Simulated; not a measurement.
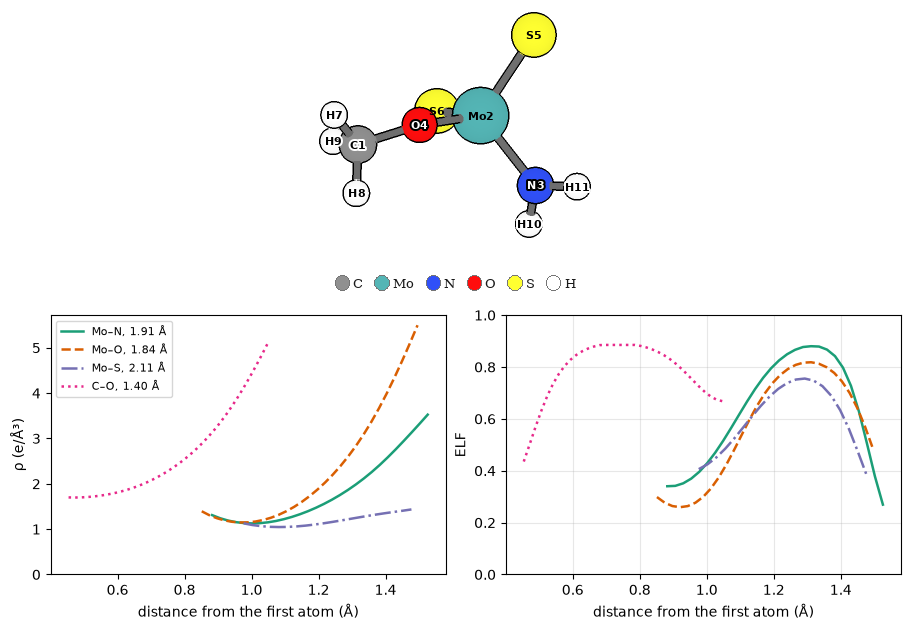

The picture shows: CH₅MoNOS₂. Electron density and ELF along straight lines between neighbouring atoms. The curves leave out the atomic cores. The structure is drawn too.

Geometry: PBE0-D4/def2-SVP; core potentials replace the inner electrons of Mo.

Theory: isolated molecule in a Gaussian basis; Kohn-Sham density functional theory, functional PBE0.

```tsv
atom	x (Å)	y (Å)	z (Å)
C	-0.5389	-1.1978	1.6160
Mo	0.5199	0.8937	-0.3379
N	0.2547	0.3758	-2.1543
O	0.3829	-0.5575	0.7858
S	2.4430	1.7543	-0.1737
S	-1.0024	2.2628	0.1738
H	-0.0188	-1.5814	2.5086
H	-1.0005	-2.0481	1.0865
H	-1.3334	-0.5005	1.9338
H	-0.6515	0.3691	-2.6146
H	1.0103	0.1726	-2.8032
```

What can be read from the curves?

Answer. Mo–N (1.91 Å): ρ is about 1.2 e/Å³ halfway; the ELF peaks at about 0.90 in the valence shell of N, 0.6 Å from its nucleus, and is about 0.35 at the midpoint.
Mo–O (1.84 Å): the density is about 1.2 e/Å³ at the midpoint; the ELF peaks at about 0.80 in the valence shell of O, 0.5 Å from its nucleus, and drops to about 0.25 between the two atoms.
Mo–S (2.11 Å): the density is about 1.1 e/Å³ at the midpoint; the ELF peaks at about 0.75 in the valence shell of S, 0.8 Å from its nucleus, and is about 0.50 at the midpoint.
C–O (1.40 Å): the density is about 2.1 e/Å³ at the midpoint, with its minimum of 1.7 e/Å³ about 0.5 Å from C; the ELF peaks at about 0.90 between the atoms (a polar covalent bond).

The run behind this (11 atoms in its input) took 12 s on 2 threads of Arm Neoverse V1. Command: `dft run input.yaml --threads 2 --pin off --max-ram 6090MiB --events-out events.jsonl --progress --plain --runs-dir runs`. The host was shared, and the program was a development build.
